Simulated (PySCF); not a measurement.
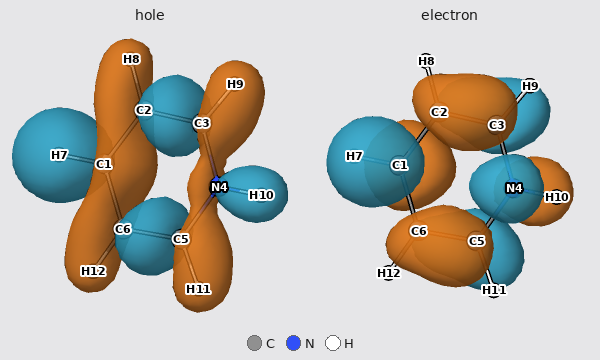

Figure 1: C5H6N, charge +1, SMILES `c1cc[nH+]cc1`. Leading natural transition orbital pair of S₃ (full linear response singlet states); the surfaces enclose about 85 % of each orbital's density.

Level of theory: LC-wPBE/def2-SVP (PySCF), at a geometry from GFN2-xTB. No frequency check shows the geometry to be a minimum. Without diffuse functions Rydberg states are missing, so the states' numbers hold for this basis only.

Input script:

```python
import numpy as np
from pyscf import gto, scf, dft, tdscf
from pyscf.scf import atom_ks, atom_hf
from scipy.linalg import block_diag

def solve(mol, dm0=None, hcore=None):
    mf = (dft.UKS if mol.spin else dft.RKS)(mol, xc='lc_wpbe')
    mf.grids.level = 3
    mf = mf.density_fit(auxbasis='def2-universal-jkfit')
    mf.conv_tol, mf.max_cycle = 1e-8, 80
    if hcore is not None:
        mf.get_hcore = lambda *args: hcore
    mf.kernel(dm0)
    if not mf.converged:
        mf = mf.newton().run(mf.mo_coeff, mf.mo_occ, max_cycle=30)
    assert mf.converged, 'SCF not converged'
    return mf

mol = gto.M(atom='''
C      1.41539    -0.00646     0.00000
C      0.70790    -1.20459     0.00000
C     -0.67222    -1.16896     0.00000
N     -1.30927     0.00600     0.00000
C     -0.66097     1.17537     0.00000
C      0.71942     1.19775     0.00000
H      2.49493    -0.01147     0.00000
H      1.22121    -2.15313     0.00000
H     -1.27098    -2.06809     0.00000
H     -2.32809     0.01055     0.00000
H     -1.25108     2.08020     0.00000
H      1.24182     2.14133     0.00000
''', basis='def2-svp', charge=1, spin=0, verbose=4)
mf = solve(mol)
td = mf.TDDFT()
td.nstates, td.singlet, td.conv_tol = 6, True, 1e-5
td.kernel()
td.analyze()
x, y = np.array([p[0] for p in td.xy]), np.array([p[1] + 0 * p[0] for p in td.xy])
f, mu = td.oscillator_strength(), td.transition_dipole()
nto = [td.get_nto(state=i + 1, verbose=4) for i in range(len(td.e))]
# spherically averaged free atoms, for the promolecule
atm = atom_ks.get_atm_nrks(mol, xc='lc_wpbe')
pro = block_diag(*[(atm[a[0]][2] * atm[a[0]][3]) @ atm[a[0]][2].T for a in mol._atom])
np.savez('result.npz', e=td.e, f=f, ok=td.converged, w=[n[0] for n in nto], nto=[n[1] for n in nto], x=x, y=y, c=mf.mo_coeff, occ=mf.mo_occ, eps=mf.mo_energy, pro=pro, mu=mu)
```

Run with:

```sh
OMP_NUM_THREADS=1 python input.py
```

The run took 10 min on 1 thread of Arm Neoverse V1, on a shared host, peak memory 0.71 GiB.

Characterise the state.

Answer. 7.55 eV (164 nm), f = 0.003, σ → π*; the leading pair carries 98 %; hole on C1 (22 %), H7 (14 %) and C2 and C6 (13 % each), electron on C1 (28 %), N4 (17 %) and C3 and C5 (14 % each); their centroids lie 0.5 Å apart. In canonical orbitals it is mainly HOMO−2 → LUMO (97 %). The HOMO–LUMO gap is 11.16 eV.
